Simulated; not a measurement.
# 1T-VClI bilayer (AA) in a perpendicular field, part 2 of 4

Wanted: the out-of-plane response of the 1T-VClI bilayer (AA). A positive field points along +c.

Plane-wave DFT, PBE+U-D3(BJ), built-in PAW.

So far. Step 2 (Relaxation): The lattice constant a goes from 3.783 to 3.921 Å.

**3. Single point, field 0**

A sawtooth potential applies the field, turning back in the middle of the vacuum. With the dipole correction the typed value is the field outside the slab. The induced dipole is small, so the SCF threshold is tight.

The cell differs from the one that the last finished run ended in (c 49.611 → 27.220 Å).

input.yaml

```yaml
crystal:
  lattice:
    - [3.9205824986, 0.0, 0.0]
    - [-1.9602912493, 3.3953240414, 0.0]
    - [0.0, 0.0, 27.2202882862]
  atoms:
    - { symbol: I, position: [0.6666666667, 0.3333333333, 0.3306357341], spin: -0.04 }
    - { symbol: V, position: [0.0, 0.0, 0.3945457896], spin: 2.59 }
    - { symbol: Cl, position: [0.3333333333, 0.6666666667, 0.4408809111], spin: -0.01 }
    - { symbol: I, position: [0.6666666667, 0.3333333333, 0.5587912001], spin: 0.04 }
    - { symbol: V, position: [0.0, 0.0, 0.6225231031], spin: -2.59 }
    - { symbol: Cl, position: [0.3333333333, 0.6666666667, 0.6693642659], spin: 0.02 }
magnetization:
  spin_polarized: true
kpoints:
  mp_grid: { grid: [12, 12, 1] }
  band_path:
    path: [[0, 0, 0], [0.5, 0, 0], [0.33333333, 0.33333333, 0], [0, 0, 0]]
    npoints: 16
hamiltonian:
  xc: pbe
  dispersion: d3bj
  hubbard: { sites: [{ species: V, l: d, u_eff: 4.0 }] }
scf:
  occupations: { method: fermi_dirac, width: 0.02585 }
  convergence: { dr2_threshold: 1.0e-10 }
efield:
  axis: 3
  dipole_correction: true
  ramp_position: 0.97
  ramp_width: 0.06
  amplitude: 0
output:
  dos: { projected: true, e_range: [-6, 5] }
  bader: true
  write_potential: true
  write_density: true
  volumetric_format: npy
  elf: true
```

The run is started by

```sh
$ dft run input.yaml --threads 8 --pin off --max-ram 12288MiB --backend cpu --events-out ev --progress --plain --runs-dir out
```

Numbers of over 12 decimals in the logs are rounded to 6 here.

Output:

```text
[...]
Crystal: 6 atoms, lattice volume = 362.347 Å³
Basis set: ecut = 420 eV, 7195 PW (Γ)
Bands: 48, of which v1, the nominal top of the filled ones, is band 37 counted from 1 (36 counted from 0)
Symmetry: 6 space group operations
k-points: 19 of 144 (time reversal used)
[...]
Starting moments: Σ|m| = 5.29 μB on 6 of 6 sites
[...]
SCF iter   1: F=—  HF=-23009.404638 eV  |F-HF|=—  |Δ(HF+E_count)|=         —  Δρ=2.16e-2 (↑2.16e-2 ↓2.16e-2)  dr2=5.12e0  dr2_m=8.15e-1  M=0.000 μB ∫|m|=7.490 μB  β_m=0.30  ethr=3.10e-3  p=-0.000 e·Å  D=-6.48e-7 V/Å  ΔV_dip=0.00 eV  dr2_dipole=4.67e-1  V_vac-E_F(+/−)=6.07/6.07 eV  ⟨swp⟩=8.8  Hψ=8321  notcnv=0  defer=8
efield: sawtooth ramp at fractional position 0.9700 (set: `efield.ramp_position`, or a place that a band, a saddle search or an elastic batch's reference lends), width 0.0600; the density the first Hamiltonian is built on has a dipole p = -0.000 e·Å; the dipole correction subtracts the counter field D = -6.48e-7 V/Å, which shifts the + side's vacuum level by +0.00 eV against the − side's; the planar-averaged density in the ramp window peaks in size at 5.2e-6 e/Å³
[...]
SCF iter   2: F=—  HF=-23010.602063 eV  |F-HF|=—  |Δ(HF+E_count)|=    1.20e0  Δρ=1.31e-2 (↑1.31e-2 ↓1.31e-2)  dr2=4.97e-1  dr2_m=3.30e-1  M=0.003 μB ∫|m|=6.774 μB  β_m=0.30  ethr=3.10e-3  p=-0.150 e·Å  D=-7.47e-2 V/Å  ΔV_dip=2.03 eV  dr2_dipole=2.24e-2  V_vac-E_F(+/−)=6.03/3.99 eV  ⟨swp⟩=4.3  Hψ=3256  notcnv=0  defer=113  κ⁻¹=1.0e0(r=1)
[...]
SCF iter   6: F=—  HF=-23012.967743 eV  |F-HF|=—  |Δ(HF+E_count)|=   1.68e-1  Δρ=1.18e-3 (↑1.18e-3 ↓1.18e-3)  dr2=9.55e-3  dr2_m=2.63e-3  M=0.000 μB ∫|m|=6.627 μB  β_m=0.65  ethr=1.83e-5  p=-0.068 e·Å  D=-3.39e-2 V/Å  ΔV_dip=0.92 eV  dr2_dipole=2.19e-4  V_vac-E_F(+/−)=5.29/4.37 eV  ⟨swp⟩=2.9  Hψ=2370  notcnv=0  defer=112
density mixer auto → msr1: gapped (density of states about μ 0.02 of a free-electron gas's, 72 screened modes)
SCF iter   7: F=—  HF=-23013.166533 eV  |F-HF|=—  |Δ(HF+E_count)|=   1.99e-1  Δρ=4.62e-4 (↑4.62e-4 ↓4.51e-4)  dr2=4.18e-4  dr2_m=5.56e-4  M=0.000 μB ∫|m|=6.448 μB  β_m=0.79  ethr=1.29e-5  p=-0.056 e·Å  D=-2.79e-2 V/Å  ΔV_dip=0.76 eV  dr2_dipole=2.18e-5  V_vac-E_F(+/−)=5.06/4.30 eV  ⟨swp⟩=4.2  Hψ=3963  notcnv=0  defer=127
[...]
SCF iter  17: F=-23013.168379 eV  HF=-23013.168379 eV  |F-HF|=2.55e-11  |Δ(HF+E_count)|=  7.28e-11  Δρ=3.42e-8 (↑3.42e-8 ↓3.40e-8)  dr2=9.91e-12  dr2_m=2.00e-12  M=0.000 μB ∫|m|=6.399 μB  ethr=1.00e-12  p=-0.058 e·Å  D=-2.90e-2 V/Å  ΔV_dip=0.79 eV  dr2_dipole=1.44e-13  V_vac-E_F(+/−)=5.05/4.26 eV  ⟨swp⟩=13.4  Hψ=8940  notcnv=0
SCF 1 converged in 17 iterations: F = -23013.168379 eV  dr2 = 9.91e-12
[...]
Symmetry: 2 space group operations
k-points: 43 of 144 (time reversal used)
[...]
SCF iter   1: F=—  HF=-23013.168379 eV  |F-HF|=—  |Δ(HF+E_count)|=         —  Δρ=4.39e-8 (↑4.39e-8 ↓4.36e-8)  dr2=1.22e-11  dr2_m=2.91e-12  M=0.000 μB ∫|m|=6.399 μB  ethr=1.00e-12  p=-0.058 e·Å  D=-2.90e-2 V/Å  ΔV_dip=0.79 eV  dr2_dipole=1.37e-13  V_vac-E_F(+/−)=5.05/4.26 eV  ⟨swp⟩=1.4  Hψ=18953  notcnv=0
efield: sawtooth ramp at fractional position 0.9700 (kept from the solve that this one continues, or follows in the run), width 0.0600; the density the first Hamiltonian is built on has a dipole p = -0.058 e·Å; the dipole correction subtracts the counter field D = -2.90e-2 V/Å, which shifts the + side's vacuum level by +0.79 eV against the − side's; the planar-averaged density in the ramp window peaks in size at 5.2e-6 e/Å³
[...]
an SCF along what the orbitals of the run's state read of its open shells (or to have them read: on a GPU, or by another smearing), with 4 of the crystal's symmetry operations given up (43 k-points in place of 19), reached no lower state that the run goes on to. This is no proof of a minimum
[...]
NSCF: frozen V_eff on 49 k-points
[...]
SCF converged after 17 iterations
Magnetization: 0.0000 μB (37.0000 up, 37.0000 down)
Absolute magnetization: 6.3982 μB (∫|ρ↑−ρ↓|, with the PAW one-centre terms)
[...]
Per-site moments (μB) at R_I (Å): [(-0.043995, 1.177616), (2.589516, 1.068878), (-0.014731, 1.068878), (0.043103, 1.176398), (-2.593919, 1.071655), (0.015522, 1.071655)]
Free energy (F): -23013.168379 eV
[...]
Internal energy: -23013.168379 eV  (E = F + TS)
E sigma→0 (E₀):  -23013.168379 eV
Fermi energy:    0.865261 eV
Dipole field:    D = -0.029019 V/Å  (p = -0.058108 e·Å, saw-weighted, corrected)
Work function:   Φ+ = 5.0546 eV   Φ− = 4.2647 eV
Levels:          The Fermi level and band energies are counted from a zero that moves with the ramp; work functions are not
[...]
--- Band table (eV; the first three rows and the last of 38) ---
  k-point 0 ↑: bands = [... 33 lower, -1.0132, -1.0132, -0.6236, -0.6236, 2.7175, 2.7175, 3.2364, 4.1898, ... 7 higher]
  k-point 1 ↑: bands = [... 33 lower, -1.0883, -1.0399, -0.9182, -0.6927, 2.5763, 2.7051, 3.4612, 4.0706, ... 7 higher]
  k-point 2 ↑: bands = [... 33 lower, -1.5443, -1.2335, -1.1213, -0.8697, 2.4200, 2.6862, 3.9302, 4.0286, ... 7 higher]
  k-point 18 ↓: bands = [... 33 lower, -2.1375, -1.7549, -1.4886, -1.1629, 2.8136, 3.2674, 3.8094, 4.0921, ... 7 higher]
Occupation matrices written to <dir>
--- Bader charges: 6 sites ---
  site symbol  charge [e]  shift [e]    m [muB]
     0      I     -0.5831     0.0004     0.0478
     1      V      1.3203     0.0003     2.8555
     2     Cl     -0.7458     0.0007     0.0970
     3      I     -0.5745     0.0003    -0.0495
     4      V      1.3205     0.0003    -2.8565
     5     Cl     -0.7374     0.0006    -0.0943
  estimated error of the sums over rays = 3.0e-4 e
```

The job ended after 76 s (8 threads of Arm Neoverse N1, shared host; peak memory 2.7 GiB).

This step gave:

| Quantity | Value |
| --- | --- |
| dipole along the normal | -0.05811 e·Å |
| gap along the path | 3.022 eV |
| step between the vacuum levels | 0.7899 eV |
| ionisation energy, upper face | 6.543 eV |
| electron affinity, upper face | 3.521 eV |
| ionisation energy, lower face | 5.753 eV |
| gap, the smaller of path and mesh | 3.022 eV |

Running mean over a fixed 2.7 Å (it still follows the layers) of the planar mean; the ramp of the sawtooth is left out. The electron's electrostatic potential energy less the Fermi level by z:

```
z (Å)  electron's electrostatic potential energy less the Fermi level (eV)
    4                                                                 4.26
    5                                                                 4.26
    6                                                                 4.21
    7                                                                 3.26
    8                                                                0.651
    9                                                                -2.34
   10                                                                -4.47
   11                                                                -5.46
   12                                                                -3.15
   13                                                                0.234
   14                                                                 1.14
   15                                                                -1.34
   16                                                                -3.84
   17                                                                -4.99
   18                                                                -3.45
   19                                                                0.392
   20                                                                 4.15
   21                                                                 5.02
   22                                                                 5.05
   23                                                                 5.05
   24                                                                 5.05
```

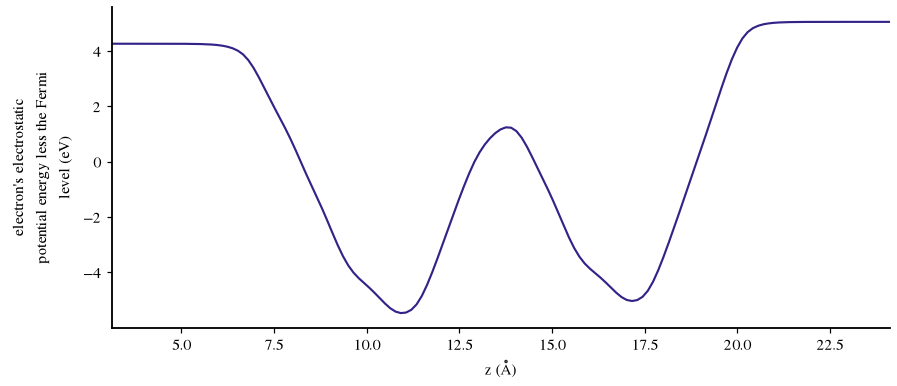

Electron's electrostatic potential energy less the Fermi level against z.

The density of states has structure finer than the step of the table below, so its rows give means over 0.5 eV, whole bins alone (the curve runs from -6 to 3.51 eV). Peaks (eV: height): total -4.76: 13.5, -4.51: 13.9, -4.02: 15.2, -3.71: 13.5, -3.22: 13.7, -2.91: 16.2, -2.75: 14.0; up -4.76: 10.7, -4.51: 10.7, -3.71: 12.5, -2.91: 11.9, -2.83: 8.72, -2.75: 10.3, 1.58: 9.36; down -5.23: 8.45, -4.24: 9.57, -4.02: 12.8, -3.22: 9.33, -3.02: 8.77, -2.47: 9.36, 1.99: 8.86.

Density of states against energy, zero at the Fermi level of the run, which the smearing sets inside the gap; means over each step; values in states/eV a cell:

```
energy (eV)  total      up   down
       -5.5   5.57    2.42   3.15
       -5.0   7.44    3.22   4.22
       -4.5   7.67    3.96   3.71
       -4.0   5.26    2.33   2.93
       -3.5   6.74    4.86   1.88
       -3.0   10.4    4.72   5.65
       -2.5   8.76    4.71   4.05
       -2.0   4.56    1.89   2.67
       -1.5  0.910   0.221  0.690
       -1.0      0       0      0
       -0.5      0       0      0
        0.0      0       0      0
        0.5      0       0      0
        1.0      0       0      0
        1.5   1.79    1.79      0
        2.0   4.76    1.96   2.80
        2.5   1.78  0.0799   1.70
        3.0   5.71    1.54   4.17
```

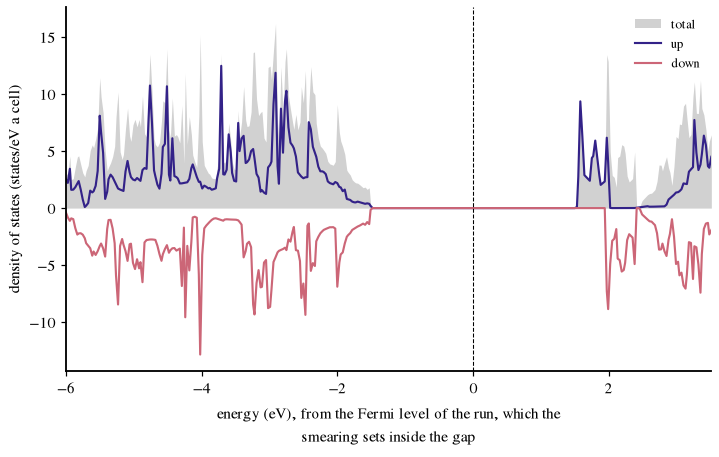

Density of states against energy. Down spins are drawn negative.

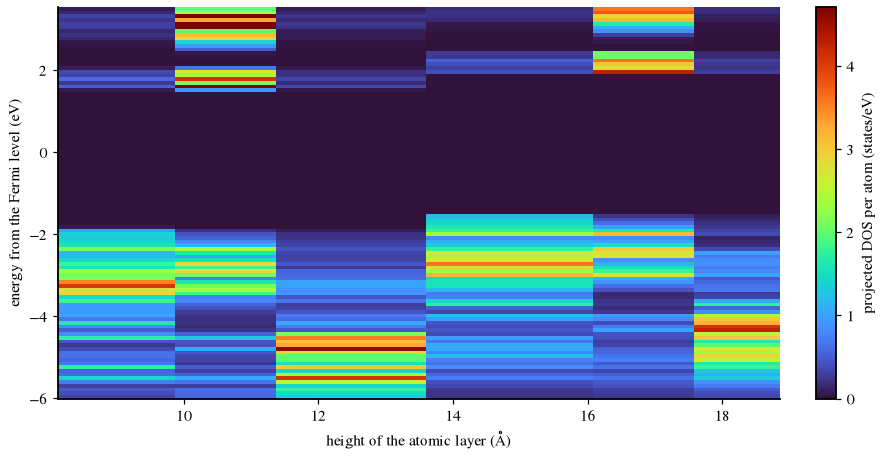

Projected DOS per atom over height of the atomic layer and energy from the Fermi level. Layers: I V Cl I V Cl from below.

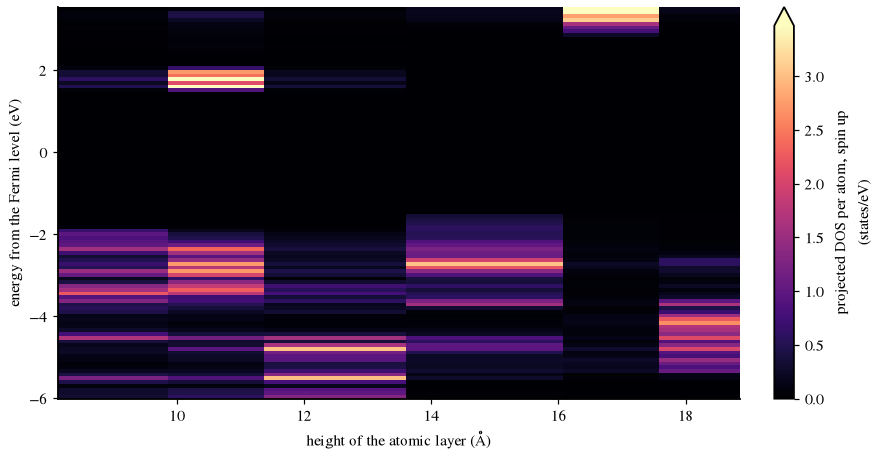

Projected DOS per atom, spin up over height of the atomic layer and energy from the Fermi level. Layers: I V Cl I V Cl from below.

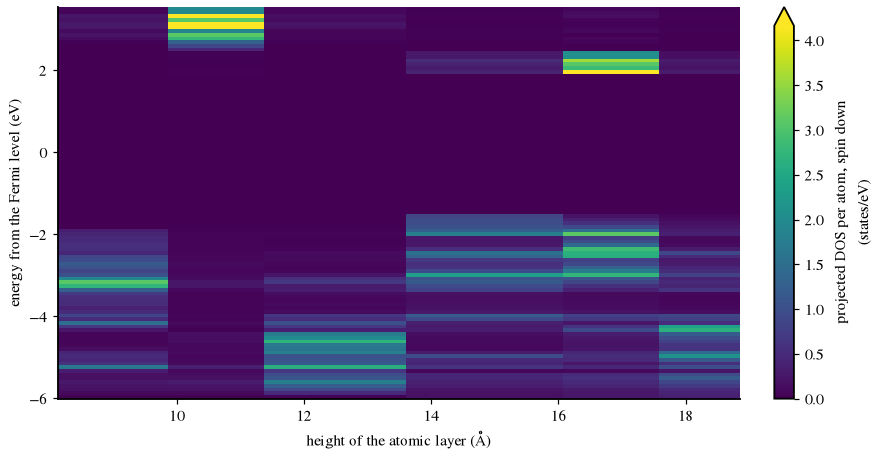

Projected DOS per atom, spin down over height of the atomic layer and energy from the Fermi level. Layers: I V Cl I V Cl from below.

Deep bands are left out, so band numbers here count from the lowest band kept and differ from the log's. The electronic bands at the labelled points (eV, zero at the Fermi level of the run, which the smearing sets inside the gap; # counts the bands kept):

| point | up #14 | up #15 | up #16 | up #17 | down #12 | down #13 | down #14 | down #15 |
| --- | --- | --- | --- | --- | --- | --- | --- | --- |
| Γ | -1.49 | -1.49 | 1.85 | 1.85 | -1.86 | -1.86 | -1.51 | -1.51 |
| M | -2.40 | -2.34 | 1.85 | 1.97 | -2.71 | -2.45 | -2.33 | -2.02 |
| K | -2.73 | -2.43 | 1.53 | 2.02 | -3.00 | -2.62 | -2.35 | -2.03 |
| Γ | -1.49 | -1.49 | 1.85 | 1.85 | -1.86 | -1.86 | -1.51 | -1.51 |

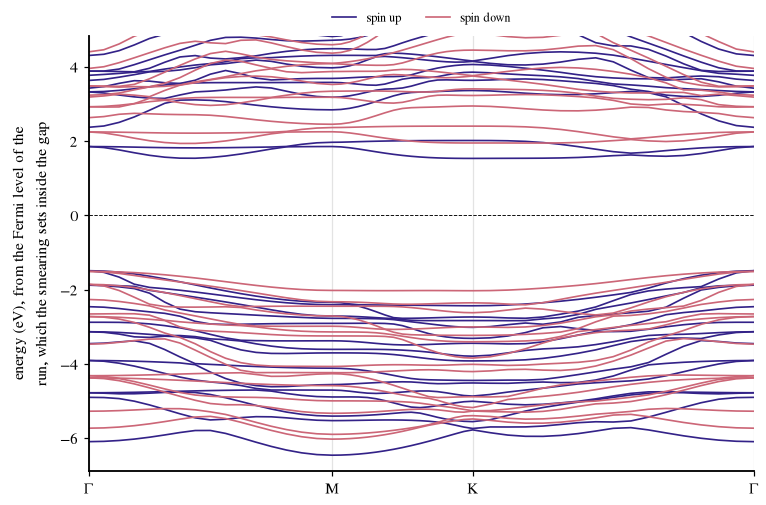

Electronic bands along the path; the two colours are the two spins.

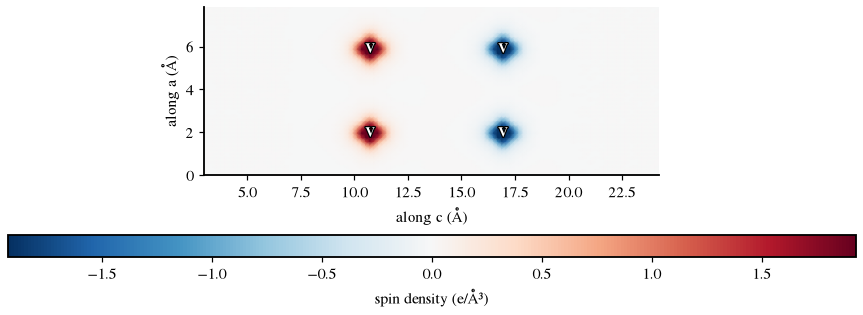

Spin density in the ca plane at fractional y = 0.000, with atoms of V within 0.2 Å of it. The map starts off the cell's origin, so that atoms lie inside it. The far vacuum is left out of the map.

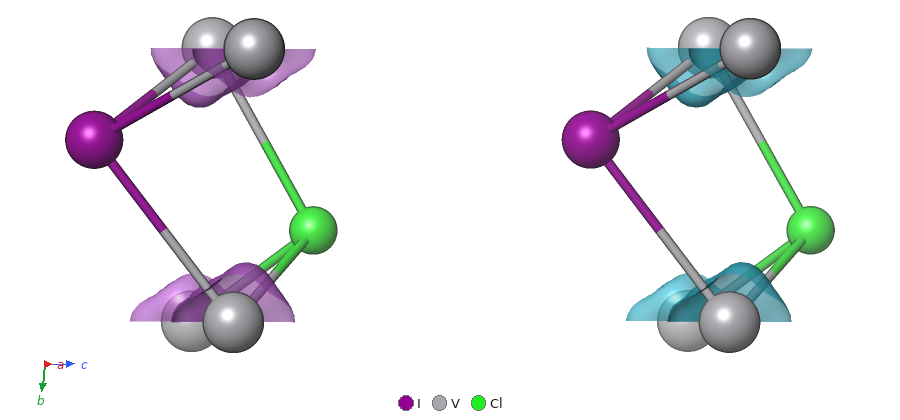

Surfaces of spin density = ±0.63 e/Å³, which hold about 50 % of the integral of its size. The two colours are the two signs.

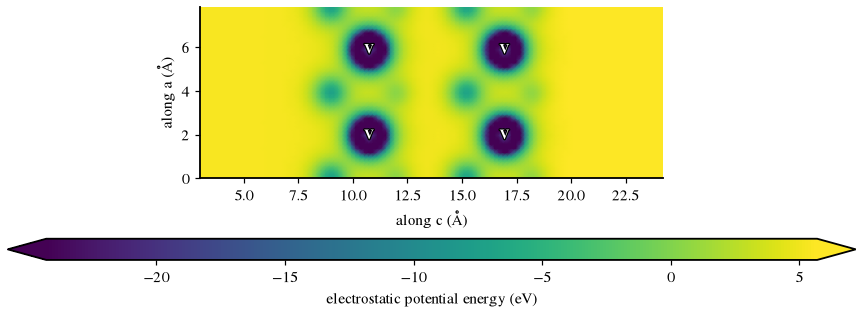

Electrostatic potential energy in the ca plane at fractional y = 0.000, with atoms of V within 0.2 Å of it. With pseudopotentials it is smooth inside the atoms' cores, unlike the true potential. The map starts off the cell's origin, so that atoms lie inside it. The far vacuum is left out of the map.

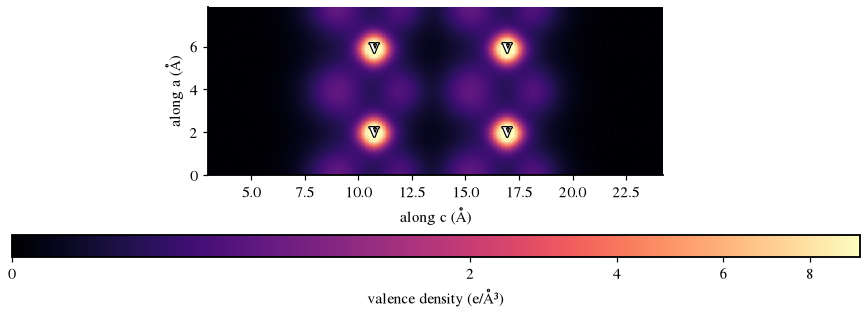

Valence density in the ca plane at fractional y = 0.000, with atoms of V within 0.2 Å of it. It is the smooth field of the valence electrons, not physical close to the nuclei. The map starts off the cell's origin, so that atoms lie inside it. The colour scale is stretched toward low values. The far vacuum is left out of the map.

The gap is 3.02 eV, with the valence edge 6.54 eV and the conduction edge 3.52 eV under the upper vacuum level. Spin-orbit coupling, left out in this run, matters for the bands of elements this heavy.

**4. Atoms held, field 0.03 V/Å**

Changes to input.yaml since step 3:

```diff
@@ -31,6 +31,4 @@
   ramp_width: 0.06
-  amplitude: 0
+  amplitude: 0.03
 output:
-  dos: { projected: true, e_range: [-6, 5] }
-  bader: true
   write_potential: true
@@ -38,2 +36 @@
   volumetric_format: npy
-  elf: true
```

Output:

```text
[...]
Crystal: 6 atoms, lattice volume = 362.347 Å³
Basis set: ecut = 420 eV, 7195 PW (Γ)
Bands: 48, of which v1, the nominal top of the filled ones, is band 37 counted from 1 (36 counted from 0)
Symmetry: 6 space group operations
k-points: 19 of 144 (time reversal used)
[...]
Starting moments: Σ|m| = 5.29 μB on 6 of 6 sites
[...]
k-point 1 ↑: bands = [... 33 lower, -1.1209, -1.0763, -0.9023, -0.6767, 2.5456, 2.6739, 3.4310, 4.0935, ... 7 higher]
  k-point 2 ↑: bands = [... 33 lower, -1.5272, -1.2605, -1.1571, -0.8539, 2.3894, 2.6551, 3.9151, 4.0361, ... 7 higher]
  k-point 18 ↓: bands = [... 33 lower, -2.1249, -1.7331, -1.4686, -1.1420, 2.8348, 3.2892, 3.7761, 4.0609, ... 7 higher]
Occupation matrices written to <dir>
[key lines of the parts left out:]
SCF converged after 19 iterations
Magnetization: 0.0000 μB (37.0000 up, 37.0000 down)
Free energy (F): -23013.166932 eV
Fermi energy:    0.857741 eV
Dipole field:    D = -0.019132 V/Å  (p = -0.038310 e·Å, saw-weighted, corrected)
```

Elapsed: 83 s, on 8 threads; peak memory 2.6 GiB; 11 min of CPU time.

The dipole is -0.0383 e·Å, 0.0198 e·Å from its value without field, and the gap 2.974 eV.

**5. Single point, field -0.03 V/Å**

Changes to input.yaml since step 4:

```diff
@@ -31,3 +31,3 @@
   ramp_width: 0.06
-  amplitude: 0.03
+  amplitude: -0.03
 output:
```

Output:

```text
[...]
Crystal: 6 atoms, lattice volume = 362.347 Å³
Basis set: ecut = 420 eV, 7195 PW (Γ)
Bands: 48, of which v1, the nominal top of the filled ones, is band 37 counted from 1 (36 counted from 0)
Symmetry: 6 space group operations
k-points: 19 of 144 (time reversal used)
[...]
Starting moments: Σ|m| = 5.29 μB on 6 of 6 sites
[...]
k-point 1 ↑: bands = [... 33 lower, -1.0554, -1.0035, -0.9342, -0.7088, 2.6070, 2.7363, 3.4900, 4.0475, ... 7 higher]
  k-point 2 ↑: bands = [... 33 lower, -1.5614, -1.2058, -1.0857, -0.8854, 2.4507, 2.7173, 3.9312, 4.0326, ... 7 higher]
  k-point 18 ↓: bands = [... 33 lower, -2.1476, -1.7768, -1.5085, -1.1839, 2.7924, 3.2455, 3.8425, 4.1233, ... 7 higher]
Occupation matrices written to <dir>
[key lines of the parts left out:]
SCF converged after 18 iterations
Magnetization: 0.0000 μB (37.0000 up, 37.0000 down)
Free energy (F): -23013.170419 eV
Fermi energy:    0.872732 eV
Dipole field:    D = -0.038902 V/Å  (p = -0.077900 e·Å, saw-weighted, corrected)
```

Run time: 84 s. Hardware: 8 threads; peak memory 2.6 GiB; 11 min of CPU time.

The dipole is -0.0779 e·Å, -0.0198 e·Å from its value without field, and the gap 3.070 eV.

(Part 2 of 4 ends here.)

[Logs are printed without paths, hosts, clocks, repeated set-up lines and the standing remarks that a program may print on its own settings, such as how far it seeks lower states.]

[Hosts, paths, dates, database ids (printed as entryN), source tags and the programs' standing remarks are cut or masked in the printed files.]

[Maps of the electrostatic potential energy from the program leave out the sawtooth potential of an applied field or a dipole correction, so their vacuum need not be flat; planar profiles and work functions include it.]
